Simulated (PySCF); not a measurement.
```yaml
atoms:
  - { symbol: Ge, position_ang: [0.0000, 0.0000, -1.9474] }
  - { symbol: At, position_ang: [0.0000, 0.0000, 0.6856] }
```

Core potentials replace the inner electrons of At.

These are results of PySCF, PBE0/def2-SVP, non-relativistic Hamiltonian with scalar-relativistic core potentials where named, at a bond length of 2.633 Å, not measurements.

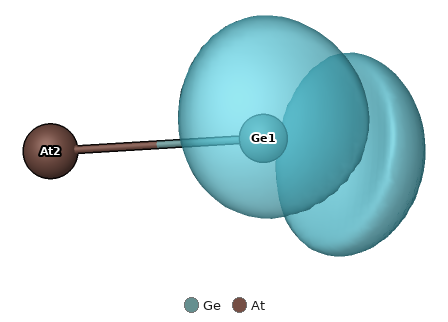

GeAt (doublet). Isosurface of the electron localisation function at 0.85 (cyan), seen from one side. Core shells and regions of very low density are left out.

> What do the ELF domains correspond to?

The surface consists of two lobes on Ge, pointing away from the bonds (non-bonding electrons).

Values along some short contacts:
Ge–At (2.63 Å): the ELF reaches about 0.60 near the midpoint.
